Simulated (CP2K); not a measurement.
# OF (Oxygen monofluoride): PM6

What is the vertical doublet–quartet gap of OF (Oxygen monofluoride) at PM6? 

Program for the calculation: CP2K 2026.2.

2 further runs of the same task are left out: 2 that didn't finish.

## (1) The molecule

OF: 2 atoms, total charge 0, spin state doublet. As SMILES, `[O]F`. Geometry: relaxed at PBE0-D4/def2-TZVP.

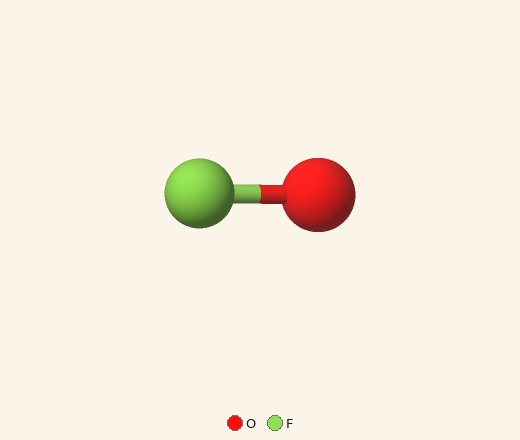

The structure, seen from a chosen angle (oxygen red, fluorine green).

## (2) A single-point energy at PM6

Input file job.inp:

```
&GLOBAL
  PROJECT_NAME job
  RUN_TYPE ENERGY
  PRINT_LEVEL MEDIUM
&END GLOBAL

&FORCE_EVAL
  METHOD QS
  &DFT
    MULTIPLICITY 2
    UKS T
    ! Quickstep
    &QS
      METHOD PM6
      EPS_DEFAULT 1.0E-10
      &SE
        &COULOMB
          CUTOFF [angstrom] 50
          RC_RANGE [angstrom] 0
        &END COULOMB
        &EXCHANGE
          CUTOFF [angstrom] 50
          RC_RANGE [angstrom] 0
        &END EXCHANGE
      &END SE
    &END QS
    &POISSON
      PERIODIC NONE
      POISSON_SOLVER ANALYTIC
    &END POISSON
    &SCF
      SCF_GUESS ATOMIC
      EPS_SCF 1.0E-06
      MAX_SCF 100
      &DIAGONALIZATION
        ALGORITHM STANDARD
      &END DIAGONALIZATION
      &MIXING
        METHOD DIRECT_P_MIXING
        ALPHA 0.4
      &END MIXING
    &END SCF
    ! extra output
    &PRINT
      &MOMENTS
        PERIODIC F
        REFERENCE COM
        MAX_MOMENT 1
      &END MOMENTS
      &MO ON
        ENERGIES T
        OCCUPATION_NUMBERS T
        NDIGITS 6
        &EACH
          QS_SCF 0
        &END EACH
        ADD_LAST NUMERIC
      &END MO
      &HIRSHFELD OFF
      &END HIRSHFELD
    &END PRINT
  &END DFT
  &SUBSYS
    &CELL
      ABC 16 16 17.3
      PERIODIC NONE
    &END CELL
    &COORD
      O      0.000000     0.000000    -0.015950
      F      0.000000     0.000000     1.314400
    &END COORD
    &TOPOLOGY
      &CENTER_COORDINATES
      &END CENTER_COORDINATES
    &END TOPOLOGY
  &END SUBSYS
&END FORCE_EVAL
```

Launch:

```bash
$ OMP_NUM_THREADS=1 cp2k.psmp -i job.inp > job.out 2>&1
```

Log:

```text
CP2K| version string:                                       CP2K version 2026.2
[...]
 GLOBAL| Method name                                                        CP2K
[...]
 GLOBAL| Run type                                                         ENERGY
[...]
                             - Atoms:                                          2
[...]
                             - Spherical basis functions:                      8
[...]
 Number of electrons:                                                          7
[...]
     1 P_Mix/Diag. 0.40E+00    0.0     0.61841341       -26.4730608016 -2.65E+01
[...]
    14 DIIS/Diag.  0.32E-06    0.0     0.00000050       -27.8207772424 -1.88E-10
  *** SCF run converged in    14 steps ***
  Core-core repulsion energy [eV]:                            343.51263715103534
  Core Hamiltonian energy [eV]:                             -1249.05810490142426
  Two-electron integral energy [eV]:                          297.00723803908284
  Electronic energy [eV]:                                   -1100.55448588188278
  Total energy [eV]:                                         -757.04184873084751
  Atomic reference energy [eV]:                               758.68667234394661
  Heat of formation [kcal/mol]:                                37.93053661013802
[...]
 SE_DIPOLE| Moment [Debye]         -0.00000000      -0.00000000      -0.46591942
 SE_DIPOLE| Derivative [a.u.]       0.00000000       0.00000000       0.00000000
 ENERGY| Total FORCE_EVAL ( QS ) energy [hartree]            -27.820777242405711
[...]
```

Run time: 0.22 s. Hardware: 1 thread of Arm Neoverse V2, shared host.

## (3) The quartet at the same level

Input file run.inp:

```
&FORCE_EVAL
    METHOD Quickstep
    &DFT
        MULTIPLICITY 4
        LSD T
        ! Quickstep
        &QS
            METHOD PM6
            EPS_DEFAULT 1.0E-10
            &SE
                &COULOMB
                    CUTOFF [angstrom] 50
                    RC_RANGE [angstrom] 0
                &END COULOMB
                &EXCHANGE
                    CUTOFF [angstrom] 50
                    RC_RANGE [angstrom] 0
                &END EXCHANGE
            &END SE
        &END QS
        ! cluster boundary conditions
        &POISSON
            PERIODIC NONE
            POISSON_SOLVER ANALYTIC
        &END POISSON
        ! SCF settings
        &SCF
            SCF_GUESS ATOMIC
            EPS_SCF 1.0E-06
            MAX_SCF 100
            &DIAGONALIZATION
                ALGORITHM STANDARD
            &END DIAGONALIZATION
            &MIXING
                METHOD DIRECT_P_MIXING
                ALPHA 0.4
            &END MIXING
        &END SCF
        ! extra output
        &PRINT
            &MOMENTS
                PERIODIC F
                REFERENCE COM
                MAX_MOMENT 1
            &END MOMENTS
            &MO ON
                ENERGIES T
                OCCUPATION_NUMBERS T
                NDIGITS 6
                &EACH
                    QS_SCF 0
                &END EACH
                ADD_LAST NUMERIC
            &END MO
            &HIRSHFELD OFF
            &END HIRSHFELD
        &END PRINT
    &END DFT
    &SUBSYS
        &CELL
            ABC 16 16 17.3
            PERIODIC NONE
        &END CELL
        &COORD
            O      0.000000     0.000000    -0.015950
            F      0.000000     0.000000     1.314400
        &END COORD
        &TOPOLOGY
            &CENTER_COORDINATES
            &END CENTER_COORDINATES
        &END TOPOLOGY
    &END SUBSYS
&END FORCE_EVAL
&GLOBAL
    PROJECT_NAME run
    RUN_TYPE ENERGY
    PRINT_LEVEL MEDIUM
&END GLOBAL
```

Launch:

```bash
$ OMP_NUM_THREADS=1 cp2k.psmp -i run.inp -o run.out
```

Log:

```text
CP2K| version string:                                       CP2K version 2026.2
[...]
 GLOBAL| Method name                                                        CP2K
[...]
 GLOBAL| Run type                                                         ENERGY
[...]
                             - Atoms:                                          2
[...]
                             - Spherical basis functions:                      8
[...]
 Number of electrons:                                                          8
[...]
     1 P_Mix/Diag. 0.40E+00    0.0     0.61841341       -26.4730608016 -2.65E+01
[...]
    13 DIIS/Diag.  0.56E-06    0.0     0.00000091       -27.7672665830 -6.19E-11
  *** SCF run converged in    13 steps ***
  Core-core repulsion energy [eV]:                            343.51263715103534
  Core Hamiltonian energy [eV]:                             -1259.47290334138825
  Two-electron integral energy [eV]:                          320.74903310489026
  Electronic energy [eV]:                                   -1099.09838678894312
  Total energy [eV]:                                         -755.58574963790772
  Atomic reference energy [eV]:                               758.68667234394661
  Heat of formation [kcal/mol]:                                71.50898205127497
[...]
 SE_DIPOLE| Moment [Debye]         -0.00000000       0.00000000       2.86670687
 SE_DIPOLE| Derivative [a.u.]       0.00000000       0.00000000       0.00000000
 ENERGY| Total FORCE_EVAL ( QS ) energy [hartree]            -27.767266583020817
[...]
```

Wall time 0.22 s (1 thread of Arm Neoverse V2, shared host).

## (4) Outcome

At PM6:

| quantity | value |
| --- | --- |
| doublet: total energy | -27.82078 Eh |
| doublet: dipole moment | 0.47 D |
| doublet: HOMO energy (highest over α and β) | -10.29 eV |
| doublet: heat of formation | 37.9 kcal/mol |
| quartet: total energy | -27.76727 Eh |
| quartet: dipole moment | 2.87 D |
| quartet: HOMO energy (highest over α and β) | -8.96 eV |
| quartet: heat of formation | 71.5 kcal/mol |
| vertical energy of the quartet above the doublet | 1.456 eV |

At this shape the quartet lies 1.46 eV (140 kJ/mol) above the doublet.
